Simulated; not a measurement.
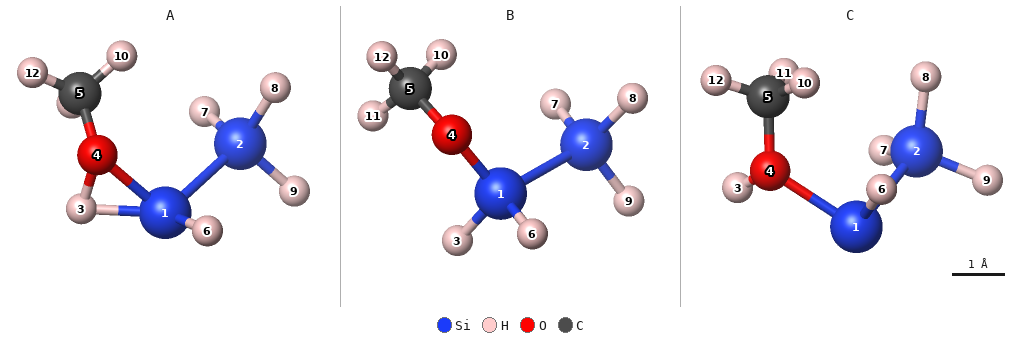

Three geometries of CH$_{8}$OSi$_{2}$: a saddle point and the two minima that it joins, in shuffled order. A ball-and-stick model, seen at a tilt. Sticks join atoms that are closer than about 1.2 times the sum of their covalent radii (a little more with hydrogen).

Stationary points at PBE0-D4/def2-TZVP, single-point energies with PBE0-D4, BHLYP-D4, B3LYP-D4, wB97X-V (def2-TZVPP where no basis is named). The energies are electronic, without zero-point or thermal terms, and both ends are the minima reached downhill from the saddle, with any fragments still in contact.

> Identify the saddle point and describe the reaction.

Frame A is the saddle point. From C over the saddle to B, a bond forms: Si1–H3 (2.49 → 1.63 → 1.49 Å). A bond breaks: H3–O4 (0.96 → 1.26 → 2.58 Å). Bonds that stay but change much: Si1–O4 (2.00 → 1.88 → 1.65 Å). The saddle has one imaginary mode, 1517i cm⁻¹. With PBE0-D4 the barrier is 0.94 eV from C and 3.16 eV from B, and B lies 2.22 eV below C.

```csv
level,barrier from C (eV),barrier from B (eV),B less C (eV)
PBE0-D4,0.94,3.16,−2.22
BHLYP-D4,1.22,3.61,−2.39
B3LYP-D4,0.98,3.24,−2.26
wB97X-V,1.03,3.39,−2.36
```

Time and hardware: 15 timed runs behind this (inputs of 12 atoms) needed 2.2 s to 2.1 min of wall time each (median 2.6 s), on 4 threads (processor not recorded). Of these: B3LYP-D4/def2-TZVPP (3 runs), 2.2 to 2.3 s each; PBE0-D4/def2-TZVP vibrational analysis (3 runs), 1.8 to 2.1 min each. This isn't a like-for-like benchmark. The program was a development build.
